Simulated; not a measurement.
## Electronic structure of GaAs (slab) in real space

```yaml
crystal:
  lattice:
    - [4.22500, 0.00000, 0.00000]
    - [-2.11250, 3.65896, 0.00000]
    - [0.00000, 0.00000, 28.00000]
  atoms:
    - { symbol: Ga, position: [0.33333, 0.66667, 0.51020] }
    - { symbol: As, position: [0.66667, 0.33333, 0.48980] }
```

A point of a scan over the structure, not its minimum; PAW files of the earlier set (soft_1).

Computed with DFT PBE+D3(BJ), scalar-relativistic, plane waves, PAW.

In a PAW calculation such maps are meaningful between the atoms, not at the nuclei.

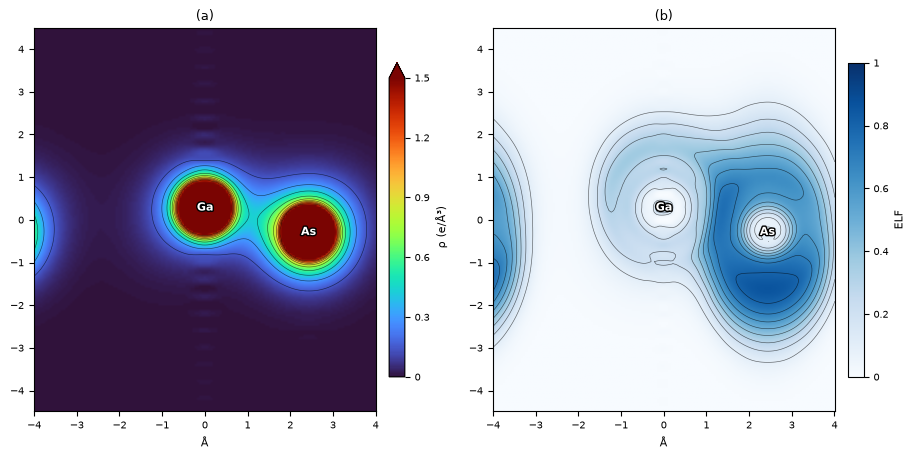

Figure 1. (a) valence electron density; (b) ELF on the (110) plane of the calculation cell, a cut from vacuum to vacuum.

**Describe what can be read from this map.**

The section cuts through Ga and As sites. Ga–As (2.51 Å): ρ at the midpoint is about 0.45 e/Å³; the ELF peaks at about 0.75 in the valence shell of As, 1.1 Å from its nucleus, and is about 0.70 at the midpoint. The density dies away to nearly zero in the vacuum. The ELF also peaks beside As, away from the bonds: lone-pair regions.

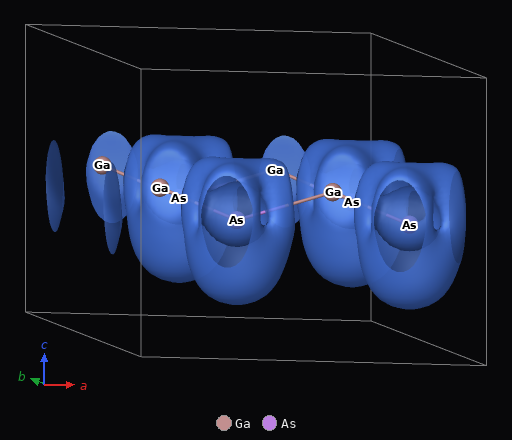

Figure 2. Isosurface of the electron localisation function at 0.6 (blue), seen slightly off an axis. Only the valence region is drawn (cores and ρ < 0.01 e/Å³ removed). Sticks mark near contacts.

**Where are the electrons localised?**

At this value the surface marks out one region on As in which the atom's valence shell and bonds are merged, counted in one cell of 2 atoms. Counts are for one cell; the picture repeats the cell along the surface.

**Metal or insulator at this level of theory?**

It is gapped, with a Kohn–Sham gap of 0.36 eV on the k-point mesh, an upper bound to the gap of this method.

Cost: the PBE+D3(BJ) single point behind this (2 atoms in its input) needed 11 s of wall time on one thread of Arm Neoverse V2, with a peak memory of 0.5 GiB. Launch command: `dft run input.yaml --threads 1 --pin off --max-ram 3072MiB --backend cpu --events-out ev --progress --plain --runs-dir out`. The host was shared, and the program was a development build.
